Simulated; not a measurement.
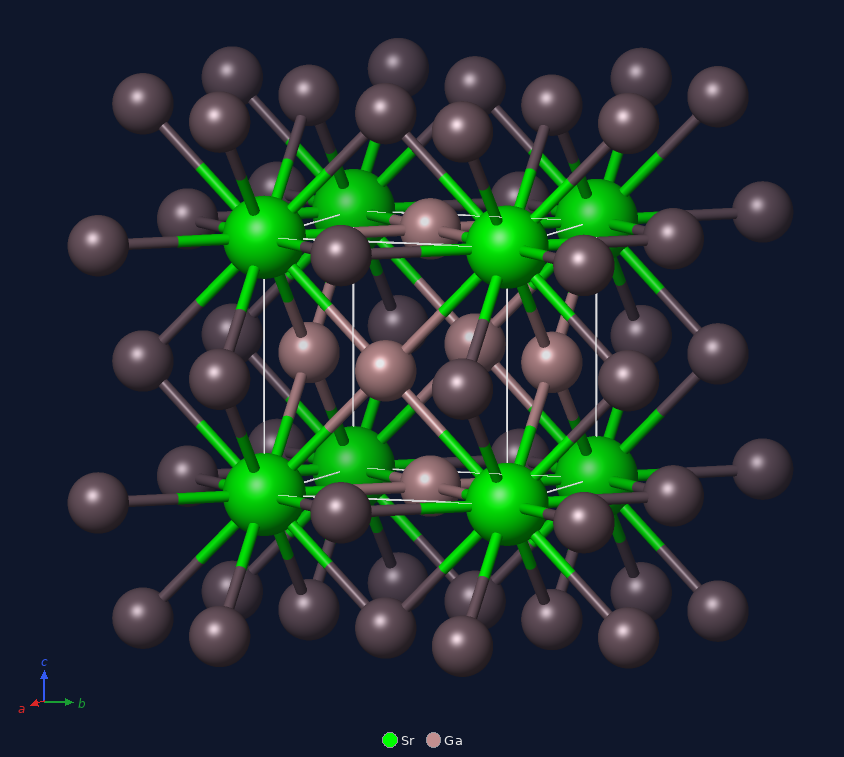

We look at a ball-and-stick model of the crystal slightly off an axis. The lines enclose the conventional unit cell; boundary atoms appear with their images. Atoms of adjacent cells appear where they bond to atoms in the box, in fainter colours.

SrGa3, Cu₃Au (L1₂) type, space group Pm-3m (No. 221), a = 4.528 Å, b = 4.528 Å, c = 4.528 Å, α = 90.00°, β = 90.00°, γ = 90.00°. Provenance: a structure type filled with these elements by a generator (whether the compound takes this form wasn't checked). Earlier steps of the study, as a rule a relaxation of our own, may have changed the cell and positions, so they can lie some per cent off the listed ones. The program was used for an electronic-structure calculation on it.

This one geometry was computed with an electronic-structure code (DFT, plane waves, PAW) at five levels of theory: PBE, PBEsol, PBE with spin-orbit coupling, LDA and r2SCAN.

**Which level gives the highest pressure at this volume, and what does that say about its equilibrium volume?**

Highest: PBE (0.0 GPa) and PBE with spin-orbit coupling (0.0 GPa), which points to the largest equilibrium volume. Lowest, with the smallest volume: LDA (-4.3 GPa). Levels within 0.5 GPa of each other can't be told apart.

**How does the band gap change with the level of theory?**

All levels give a metal.

**Collect the results in a table.**

| level | cutoff (eV) | k-mesh of the run's cell | gap (eV) | pressure (GPa) |
| --- | --- | --- | --- | --- |
| PBE | 420 | 8×8×8 | metal | 0.0 |
| PBEsol | 420 | 8×8×8 | metal | -2.7 |
| PBE with spin-orbit coupling | 420 | 8×8×8 | metal | 0.0 |
| LDA | 420 | 8×8×8 | metal | -4.3 |
| r2SCAN | 500 | 8×8×8 | metal | -1.2 |

Gaps are taken on the k-mesh, the band path or extra points of each run.

Wall time of the runs with 4 atoms in the input: PBEsol single point, 3.6 s; LDA single point, 3.7 s; r2SCAN single point, 11 s; PBE single point, 22 s; PBE single point with spin-orbit coupling, 30 s. They ran on 2 threads of Arm Neoverse V1. Launch command: `dft run input.yaml --threads 2 --pin off --max-ram 2662MiB --backend cpu --events-out ev --progress --plain --runs-dir out`. The times give a sense of scale, and aren't a controlled comparison. The hosts were shared with other jobs. The program was a development build.
